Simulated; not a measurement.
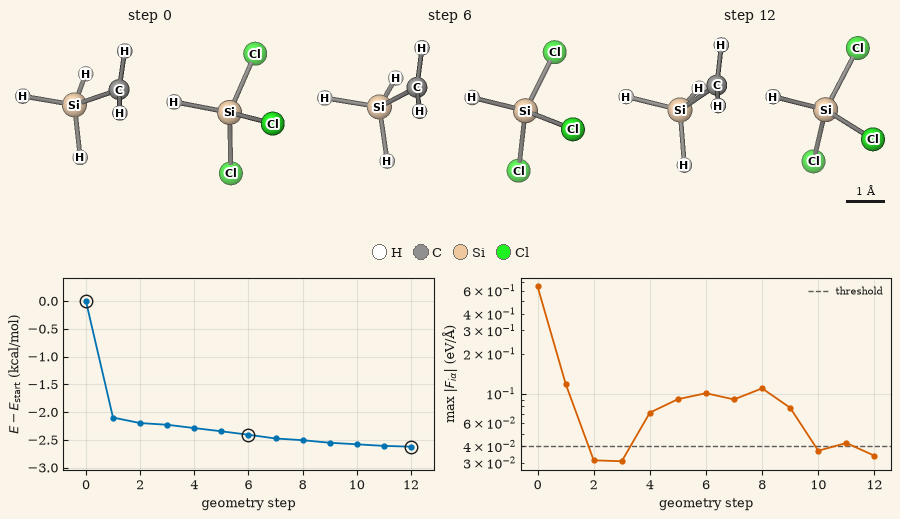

Frames of a constrained relaxation of CH$_{6}$Cl$_{3}$Si$_{2}$ (multiplicity 2), marked on the history of the run. A ball-and-stick model, seen from a free direction.

The reaction that was planned forms H1–Si4 and breaks H1–C2 (atoms numbered from 1 in input order).

Level of theory: UKS PBE0-D4/def2-SVP.

The input:
```yaml
crystal:
  periodic: [false, false, false]
  atoms:
    - {symbol: H, position_ang: [0.348800, 0.133300, 0.652100]}
    - {symbol: C, position_ang: [0.051400, -1.260200, -0.128600]}
    - {symbol: Si, position_ang: [-0.847400, -0.822500, -1.697900]}
    - {symbol: Si, position_ang: [0.678700, 1.441900, 1.496100]}
    - {symbol: Cl, position_ang: [2.247700, 1.081000, 2.710600]}
    - {symbol: Cl, position_ang: [-0.926200, 1.943900, 2.608600]}
    - {symbol: Cl, position_ang: [1.133700, 2.953200, 0.242900]}
    - {symbol: H, position_ang: [1.067500, -1.620700, -0.202400]}
    - {symbol: H, position_ang: [-0.497700, -1.767000, 0.652000]}
    - {symbol: H, position_ang: [0.000500, 0.080000, -2.481600]}
    - {symbol: H, position_ang: [-2.102400, -0.154500, -1.341500]}
    - {symbol: H, position_ang: [-1.154500, -2.008400, -2.510500]}
basis:
  gaussian: {orbitals: def2-SVP}
magnetization: {spin_polarized: true, initial_magnetization: 1}
hamiltonian: {xc: pbe0, dispersion: d4}
relax: {f_tol: 0.04, max_steps: 150, escape_saddle: false, constraints: [{distance: [0, 3]}, {distance: [0, 1]}]}
```

Command:
```bash
dft run in.yaml --threads 4 --pin off --events-out ev --progress --plain --max-ram 66560MiB --backend cpu
```

Q: What happens along the run?

A: The largest move after the best rigid fit is that of Cl7, 0.65 Å. Largest moves by element: Cl 0.65 Å, H 0.54 Å, Si 0.20 Å, C 0.16 Å. Near-neighbour distances that change, for instance: Si4–Cl6 2.016 → 2.055 Å, Si4–Cl5 2.017 → 2.053 Å, Si3–H11 1.466 → 1.497 Å, Si3–H10 1.465 → 1.495 Å. Bond angles that change, for instance: H1–Si4–Cl5 109.5° → 111.7°, H1–Si4–Cl7 109.5° → 107.3°. Over 12 geometry steps the energy falls by 2.62 kcal/mol. The largest force component goes from 0.64 to 0.034 eV/Å. The forces were under the threshold at step 2 (counted from 0), but the run went on from there. The run took about 2.8 core-minutes on a shared host. From step 0 to 6: Cl7 moves most (0.36 Å), energy −2.41 kcal/mol. From step 6 to 12: Cl7 moves most (0.35 Å), energy −0.21 kcal/mol.

| step | E − E(0), kcal/mol | largest force component, eV/Å |
| --- | --- | --- |
| 0 | 0.00 | 0.6446 |
| 1 | -2.10 | 0.1187 |
| 2 | -2.20 | 0.0314 |
| 3 | -2.23 | 0.0309 |
| 4 | -2.29 | 0.0719 |
| 5 | -2.35 | 0.0908 |
| 6 | -2.41 | 0.1007 |
| 7 | -2.47 | 0.0904 |
| 8 | -2.51 | 0.1097 |
| 9 | -2.55 | 0.0782 |
| 10 | -2.58 | 0.0370 |
| 11 | -2.61 | 0.0424 |
| 12 | -2.62 | 0.0340 |

Hardware used: 4 threads of AMD EPYC 7R13. The machine was shared with other jobs. The program was a development build.
